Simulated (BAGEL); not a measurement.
# SiNH5 (SMILES [SiH3]N), step by step

Wanted: a single-point energy (HF/def2-SVP), then the energy (NEVPT2(2,2)/def2-SVP), then a single-point energy (CASPT2(2,2)/def2-SVP) of SiNH5. 

The calculation is run with BAGEL 1.2.2.

1 further run of the same task is left out (set aside as unsound or not needed).

## Step 1: The molecule

The species is SiNH5 (7 atoms), meant as a singlet with charge 0. As SMILES, `[SiH3]N`. The Si1–N2 distance was set to 3.956 Å, away from the relaxed value. At this shape a bond of the SMILES string is far longer than usual.

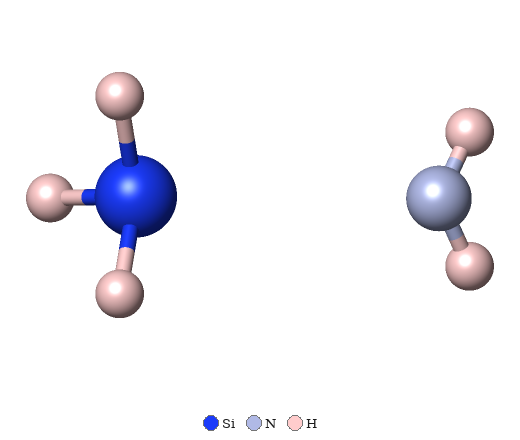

Viewed from a chosen angle; silicon blue, nitrogen light blue, hydrogen pink.

## Step 2: A single-point energy at HF/def2-SVP (density fitting with svp-jkfit) (run 1)

The input, input.json:

```json
{ "bagel": [

{
  "title": "molecule",
  "basis": "svp",
  "df_basis": "svp-jkfit",
  "angstrom": true,
  "geometry": [
    { "atom": "Si", "xyz": [   -1.745239,   -1.126498,   -2.013102 ] },
    { "atom": "N", "xyz": [    0.611760,    0.348670,    0.801280 ] },
    { "atom": "H", "xyz": [   -1.350549,   -2.540128,   -2.244082 ] },
    { "atom": "H", "xyz": [   -3.145399,   -1.050888,   -1.521812 ] },
    { "atom": "H", "xyz": [   -1.700159,   -0.431068,   -3.334722 ] },
    { "atom": "H", "xyz": [    0.391580,    1.238230,    1.219480 ] },
    { "atom": "H", "xyz": [    1.609100,    0.226510,    0.729930 ] }
  ]
},
{ "title": "hf" },
{ "title": "print", "file": "orbitals.molden", "orbitals": true }

]}
```

The run is started by

```console
$ BAGEL_NUM_THREADS=1 BAGEL input.json > input.out
```

The log of the run:

```text
* using 1 threads per process

  ===============================================================
  ===============================================================

  *** Geometry ***

  { "atom" : "Si", "xyz" : [     -3.298024,     -2.128773,     -3.804211 ] },
  { "atom" : "N", "xyz" : [      1.156059,      0.658891,      1.514200 ] },
  { "atom" : "H", "xyz" : [     -2.552168,     -4.800146,     -4.240700 ] },
  { "atom" : "H", "xyz" : [     -5.943943,     -1.985891,     -2.875808 ] },
  { "atom" : "H", "xyz" : [     -3.212835,     -0.814600,     -6.301711 ] },
  { "atom" : "H", "xyz" : [      0.739979,      2.339916,      2.304483 ] },
  { "atom" : "H", "xyz" : [      3.040758,      0.428042,      1.379368 ] },

  Number of auxiliary basis functions:      295

  Since a DF basis is specified, we compute 2- and 3-index integrals:
    o Being stored without compression. Storage requirement is 0.008 GB

  Number of basis functions:       57
  Number of electrons      :       26

    * METHOD: MOLECULE                             0.07

  *** RHF ***

  === Nuclear Repulsion ===
    42.6115364662

      * DIIS with orbital gradients will be used.

  === RHF iteration (svp) ===
      0       -345.56335524          0.03117413           0.01
      1       -345.11051250          0.04713805           0.01
      2       -345.80197906          0.01220679           0.01
      3       -345.88255505          0.00329994           0.01
      4       -345.88304155          0.00571522           0.01
      5       -345.88712911          0.00408853           0.01
      6       -345.89147049          0.00025397           0.01
      7       -345.89148801          0.00009864           0.01
      8       -345.89149108          0.00001712           0.01
      9       -345.89149122          0.00000505           0.01
     10       -345.89149123          0.00000220           0.01
     11       -345.89149124          0.00000132           0.01
     12       -345.89149124          0.00000091           0.01
     13       -345.89149124          0.00000040           0.01
     14       -345.89149125          0.00000009           0.01
     15       -345.89149125          0.00000002           0.01
     16       -345.89149125          0.00000001           0.01
    * SCF iteration converged.

    * Permanent dipole moment:
           (    0.269498,    -0.001217,     0.673219) a.u.

    * METHOD: HF                                   0.27

    * METHOD: PRINT                                0.01

  ===============================================================
```

Wall time 0.46 s (1 thread of Arm Neoverse V1, shared host); peak memory 0.14 GiB.

## Step 3: The energy at NEVPT2(2,2)/def2-SVP (density fitting with svp-jkfit) (run 2)

The input, job.json:

```json
{ "bagel": [

{
  "title": "molecule",
  "basis": "svp",
  "df_basis": "svp-jkfit",
  "angstrom": true,
  "geometry": [
    { "atom": "Si", "xyz": [   -1.745239,   -1.126498,   -2.013102 ] },
    { "atom": "N", "xyz": [    0.611760,    0.348670,    0.801280 ] },
    { "atom": "H", "xyz": [   -1.350549,   -2.540128,   -2.244082 ] },
    { "atom": "H", "xyz": [   -3.145399,   -1.050888,   -1.521812 ] },
    { "atom": "H", "xyz": [   -1.700159,   -0.431068,   -3.334722 ] },
    { "atom": "H", "xyz": [    0.391580,    1.238230,    1.219480 ] },
    { "atom": "H", "xyz": [    1.609100,    0.226510,    0.729930 ] }
  ]
},
{ "title": "hf" },
{ "title": "nevpt2", "nstate": 1, "nact": 2, "nclosed": 12, "active": [12, 14], "maxiter": 200, "natocc": true, "ncore": 6 },
{ "title": "print", "file": "orbitals.molden", "orbitals": true }

]}
```

The run is started by

```console
$ BAGEL_NUM_THREADS=1 BAGEL job.json > job.out
```

The log of the run:

```text
* using 1 threads per process

  ===============================================================
  ===============================================================

  *** Geometry ***

  { "atom" : "Si", "xyz" : [     -3.298024,     -2.128773,     -3.804211 ] },
  { "atom" : "N", "xyz" : [      1.156059,      0.658891,      1.514200 ] },
  { "atom" : "H", "xyz" : [     -2.552168,     -4.800146,     -4.240700 ] },
  { "atom" : "H", "xyz" : [     -5.943943,     -1.985891,     -2.875808 ] },
  { "atom" : "H", "xyz" : [     -3.212835,     -0.814600,     -6.301711 ] },
  { "atom" : "H", "xyz" : [      0.739979,      2.339916,      2.304483 ] },
  { "atom" : "H", "xyz" : [      3.040758,      0.428042,      1.379368 ] },

  Number of auxiliary basis functions:      295

  Since a DF basis is specified, we compute 2- and 3-index integrals:
    o Being stored without compression. Storage requirement is 0.008 GB

  Number of basis functions:       57
  Number of electrons      :       26

    * METHOD: MOLECULE                             0.07

  *** RHF ***

  === Nuclear Repulsion ===
    42.6115364662

      * DIIS with orbital gradients will be used.

  === RHF iteration (svp) ===
      0       -345.56335524          0.03117413           0.01
      1       -345.11051250          0.04713805           0.01
      2       -345.80197906          0.01220679           0.01
      3       -345.88255505          0.00329994           0.01
      4       -345.88304155          0.00571522           0.01
      5       -345.88712911          0.00408853           0.01
      6       -345.89147049          0.00025397           0.01
      7       -345.89148801          0.00009864           0.01
      8       -345.89149108          0.00001712           0.01
      9       -345.89149122          0.00000505           0.01
     10       -345.89149123          0.00000220           0.01
     11       -345.89149124          0.00000132           0.01
     12       -345.89149124          0.00000091           0.01
     13       -345.89149124          0.00000040           0.01
     14       -345.89149125          0.00000009           0.01
     15       -345.89149125          0.00000002           0.01
     16       -345.89149125          0.00000001           0.01
    * SCF iteration converged.

    * Permanent dipole moment:
           (    0.269498,    -0.001217,     0.673219) a.u.

    * METHOD: HF                                   0.26

    * freezing 6 orbitals
  ---------------------------
      CASSCF calculation
  ---------------------------

    ==== Active orbitals : =====
         Orbital 12
         Orbital 14
    ============================

    * nstate   :      1
    * nclosed  :     12
    * nact     :      2
    * nvirt    :     43
  === CASSCF iteration (svp) ===

    * Using the second-order algorithm

      0  0      -345.89222724     4.33e-04      0.01

      1  0      -345.89705440     3.78e-03      0.07

      2  0      -345.94400910     7.59e-03      0.07

      3  0      -346.02685254     9.36e-03      0.07

      4  0      -346.04348802     2.14e-03      0.07

      5  0      -346.04463152     4.96e-04      0.07

      6  0      -346.04467993     1.02e-04      0.07

      7  0      -346.04468202     2.13e-05      0.07

      8  0      -346.04468211     4.44e-06      0.07

      9  0      -346.04468212     9.25e-07      0.07

     10  0      -346.04468212     1.93e-07      0.07

     11  0      -346.04468212     4.01e-08      0.07

     12  0      -346.04468212     8.33e-09      0.06

    * Second-order optimization converged. *

     guess   0:   closed 1.                   open ..

  === FCI iteration ===

      0  0      -345.86944286     9.80e-02      0.00
      1  0      -346.04173098     1.66e-02      0.00
      2  0 *    -346.04468212     5.90e-16      0.00

     * ci vector, state   0, <S^2> = 0.0000
       2.     0.7426681760
       .2    -0.6696596003

  === DF-NEVPT2 calculation ===

    * 3-index integral transformation done
    * assembly done

      NEVPT2 correlation energy:   -0.2419046220      0.04

          (+0)     -0.1742107258
          (+0)'    -0.0109198707
          (+1)     -0.0101039565
          (+1)'    -0.0000000000
          (+2)     -0.0000143778
          (-1)     -0.0465914781
          (-1)'     0.0000000000
          (-2)     -0.0000642131

      NEVPT2 total energy:       -346.2865867384

    * METHOD: NEVPT2                               0.92

    * METHOD: PRINT                                0.01

  ===============================================================
```

Run time: 1.4 s. Hardware: 1 thread of Arm Neoverse V1, shared host; peak memory 0.14 GiB.

## Step 4: A single-point energy at CASPT2(2,2)/def2-SVP (density fitting with svp-jkfit) (run 3)

The input, caspt2.json:

```json
{ "bagel" : [

{
  "title" : "molecule",
  "basis" : "svp",
  "df_basis" : "svp-jkfit",
  "angstrom" : true,
  "geometry" : [
    { "atom" : "Si", "xyz" : [      -1.745239,      -1.126498,      -2.013102 ] },
    { "atom" : "N", "xyz" : [       0.611760,       0.348670,       0.801280 ] },
    { "atom" : "H", "xyz" : [      -1.350549,      -2.540128,      -2.244082 ] },
    { "atom" : "H", "xyz" : [      -3.145399,      -1.050888,      -1.521812 ] },
    { "atom" : "H", "xyz" : [      -1.700159,      -0.431068,      -3.334722 ] },
    { "atom" : "H", "xyz" : [       0.391580,       1.238230,       1.219480 ] },
    { "atom" : "H", "xyz" : [       1.609100,       0.226510,       0.729930 ] }
  ]
},

{
  "title" : "hf"
},

{
  "title" : "casscf",
  "nstate" : 1,
  "nact" : 2,
  "nclosed" : 12,
  "active" : [12, 14],
  "maxiter" : 200,
  "natocc" : true
},

{
  "title" : "print",
  "file" : "orbitals.molden",
  "orbitals" : true
},

{
  "title" : "smith",
  "method" : "caspt2",
  "ms" : true,
  "xms" : true,
  "sssr" : true,
  "shift" : 0.2,
  "shift_imag" : true,
  "ncore" : 6
}

]}
```

The run is started by

```console
$ BAGEL_NUM_THREADS=1 BAGEL caspt2.json > caspt2.out
```

The log of the run:

```text
* using 1 threads per process

  ===============================================================
  ===============================================================

  *** Geometry ***

  { "atom" : "Si", "xyz" : [     -3.298024,     -2.128773,     -3.804211 ] },
  { "atom" : "N", "xyz" : [      1.156059,      0.658891,      1.514200 ] },
  { "atom" : "H", "xyz" : [     -2.552168,     -4.800146,     -4.240700 ] },
  { "atom" : "H", "xyz" : [     -5.943943,     -1.985891,     -2.875808 ] },
  { "atom" : "H", "xyz" : [     -3.212835,     -0.814600,     -6.301711 ] },
  { "atom" : "H", "xyz" : [      0.739979,      2.339916,      2.304483 ] },
  { "atom" : "H", "xyz" : [      3.040758,      0.428042,      1.379368 ] },

  Number of auxiliary basis functions:      295

  Since a DF basis is specified, we compute 2- and 3-index integrals:
    o Being stored without compression. Storage requirement is 0.008 GB

  Number of basis functions:       57
  Number of electrons      :       26

    * METHOD: MOLECULE                             0.07

  *** RHF ***

  === Nuclear Repulsion ===
    42.6115364662

      * DIIS with orbital gradients will be used.

  === RHF iteration (svp) ===
      0       -345.56335524          0.03117413           0.01
      1       -345.11051250          0.04713805           0.01
      2       -345.80197906          0.01220679           0.01
      3       -345.88255505          0.00329994           0.01
      4       -345.88304155          0.00571522           0.01
      5       -345.88712911          0.00408853           0.01
      6       -345.89147049          0.00025397           0.01
      7       -345.89148801          0.00009864           0.01
      8       -345.89149108          0.00001712           0.01
      9       -345.89149122          0.00000505           0.01
     10       -345.89149123          0.00000220           0.01
     11       -345.89149124          0.00000132           0.01
     12       -345.89149124          0.00000091           0.01
     13       -345.89149124          0.00000040           0.01
     14       -345.89149125          0.00000009           0.01
     15       -345.89149125          0.00000002           0.01
     16       -345.89149125          0.00000001           0.01
    * SCF iteration converged.

    * Permanent dipole moment:
           (    0.269498,    -0.001217,     0.673219) a.u.

    * METHOD: HF                                   0.26

  ---------------------------
      CASSCF calculation
  ---------------------------

    ==== Active orbitals : =====
         Orbital 12
         Orbital 14
    ============================

    * nstate   :      1
    * nclosed  :     12
    * nact     :      2
    * nvirt    :     43
  === CASSCF iteration (svp) ===

    * Using the second-order algorithm

      0  0      -345.89222724     4.33e-04      0.01

      1  0      -345.89705440     3.78e-03      0.08

      2  0      -345.94400910     7.59e-03      0.07

      3  0      -346.02685254     9.36e-03      0.07

      4  0      -346.04348802     2.14e-03      0.07

      5  0      -346.04463152     4.96e-04      0.07

      6  0      -346.04467993     1.02e-04      0.07

      7  0      -346.04468202     2.13e-05      0.07

      8  0      -346.04468211     4.44e-06      0.07

      9  0      -346.04468212     9.25e-07      0.07

     10  0      -346.04468212     1.93e-07      0.07

     11  0      -346.04468212     4.01e-08      0.06

     12  0      -346.04468212     8.33e-09      0.06

    * Second-order optimization converged. *

     guess   0:   closed 1.                   open ..

  === FCI iteration ===

      0  0      -345.86944286     9.80e-02      0.00
      1  0      -346.04173098     1.66e-02      0.00
      2  0 *    -346.04468212     5.90e-16      0.00

     * ci vector, state   0, <S^2> = 0.0000
       2.     0.7426681760
       .2    -0.6696596003

    * METHOD: CASSCF                               0.85

    * METHOD: PRINT                                0.01

  === SMITH program ===

    * freezing 6 orbitals

    * Approximate memory requirement for SMITH calulation per MPI process:
      o Storage requirement for T-amplitude, lambda, and residual is 0.00 GB
      o Storage requirement for MO integrals is 0.00 GB
    * Calculating and saving rdm4f

    * Zeroth order energy : state  0       -0.2954700572

    * CASPT2 iteration is performed using orthogonal basis

      -------------------------------------------  CASPT2 iteration  ---------------------------------------------------
       #      aibj      arbs      arbi      airj      risj      airs      arst      rist         Etot      error   time
      ------------------------------------------------------------------------------------------------------------------

       0  -0.17332  -0.00008  -0.05117  -0.01111  -0.00002  -0.01076  -0.00000  -0.00000   -0.2464657  0.0006665   0.02
       1  -0.17333  -0.00008  -0.05122  -0.01111  -0.00002  -0.01080  -0.00000  -0.00000   -0.2465627  0.0000510   0.02
       2  -0.17333  -0.00008  -0.05122  -0.01111  -0.00002  -0.01080  -0.00000  -0.00000   -0.2465633  0.0000040   0.02
       3  -0.17333  -0.00008  -0.05122  -0.01111  -0.00002  -0.01080  -0.00000  -0.00000   -0.2465633  0.0000004   0.02

      ------------------------------------------------------------------------------------------------------------------

    * CASPT2 energy : state  0     -346.2927766241
        w/o shift correction       -346.2912454343
        reference weight              0.9189624073

    * METHOD: SMITH                                0.12

  ===============================================================
```

It took 1.4 s on 1 thread of Arm Neoverse V1, shared host; peak memory 0.14 GiB.

## Step 5: Summary of results

| quantity | value |
| --- | --- |
| run 1, HF/def2-SVP: total energy | -345.89149 Eh |
| run 1, HF/def2-SVP: dipole moment | 1.84 D |
| run 1, HF/def2-SVP: HOMO energy | -6.65 eV |
| run 1, HF/def2-SVP: LUMO energy | -1.60 eV |
| run 1, HF/def2-SVP: HOMO–LUMO gap | 5.06 eV |
| run 2, NEVPT2(2,2)/def2-SVP: total energy | -346.28659 Eh |
| run 3, CASPT2(2,2)/def2-SVP: total energy | -346.29278 Eh |

**Reading.** One bond (run 1, HF/def2-SVP) is far stretched, which a spin-restricted single reference describes badly; a broken-symmetry solution may lie lower.
